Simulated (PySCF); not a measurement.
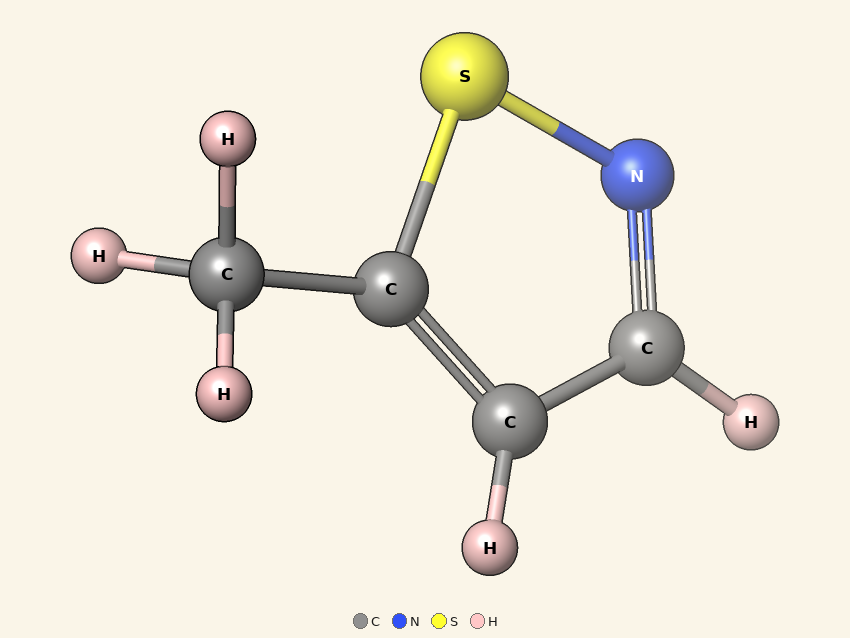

Orthographic view. Depth is shown by fading: the farther an atom, the more it takes the colour of the background. Geometry: a distorted geometry made from a computed GFN2-xTB structure, not a minimum.

> Write the InChI string.

InChI=1S/C4H5NS/c1-4-2-3-5-6-4/h2-3H,1H3

The PBE0/pcSseg-1 NMR shielding run behind this (11 atoms in its input) needed 18 s of wall time on one thread (processor not recorded).
